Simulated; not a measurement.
**C2F2S: density, localisation and related maps**

Input file:

```
crystal:
  periodic: [false, false, false]
  atoms:
    - symbol: C
      position_ang: [-0.233986, -0.355173, -0.380522]
    - symbol: C
      position_ang: [0.681489, 0.500868, 0.002098]
    - symbol: F
      position_ang: [0.409900, 1.684881, 0.536370]
    - symbol: F
      position_ang: [1.986606, 0.283576, -0.100286]
    - symbol: S
      position_ang: [-1.325878, -1.376471, -0.836520]
basis:
  gaussian: {orbitals: def2-TZVPD}
hamiltonian: {xc: {name: PBE0}}
output: {forces: true, orbitals: {seedname: orbitals}}
```

Command:

```sh
dft run input.yaml --threads 2 --pin off --max-ram 4350MiB --events-out events.jsonl --progress --plain --runs-dir runs
```

Geometry: B3LYP-D3(BJ)/6-311G**.

Computed with isolated molecule in a Gaussian basis; Kohn-Sham density functional theory, functional PBE0.

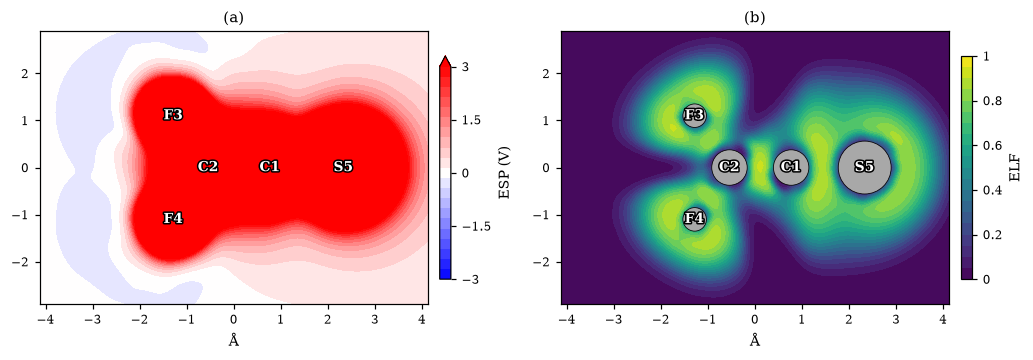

Figure 1. (a) electrostatic potential; (b) ELF on the molecular plane. Grey discs cover the atomic cores in the ELF map.

**Interpret the plot.**

Atoms in the plane: C, F and S. C–C (1.31 Å): the ELF peaks at about 0.90 between the atoms; a short, multiple covalent bond. C–F (1.33 Å): the ELF peaks at about 0.80 between the atoms; a shared but strongly polarised pair. C–S (1.56 Å): the ELF peaks at about 0.85 between the atoms; a covalent bond. The ELF also peaks beside F4, S5 and F3, away from the bonds: lone-pair regions. The potential has no marked negative region in this plane.

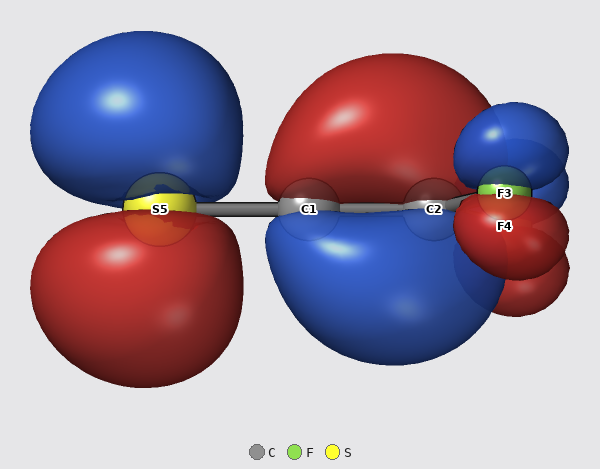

Figure 2. One frontier orbital at ±0.08 Å⁻³ᐟ² (blue and red are the two phases), seen from one side.

**Which orbital is it: HOMO or LUMO?**

The HOMO, at −6.69 eV. By Hirshfeld shares it lies mainly on S5 (about 45 %), C2 (about 25 %), C1 (about 15 %), F3 (about 5 %) and F4 (about 5 %); it changes sign across the molecular plane (π type); π-bonding across C1–C2; π-antibonding (a node) across C1–S5.

The run behind this (5 atoms in its input) took 4.5 s of wall time on 2 threads of Arm Neoverse V1. The host was shared, so the time is rough. The program was a development build.
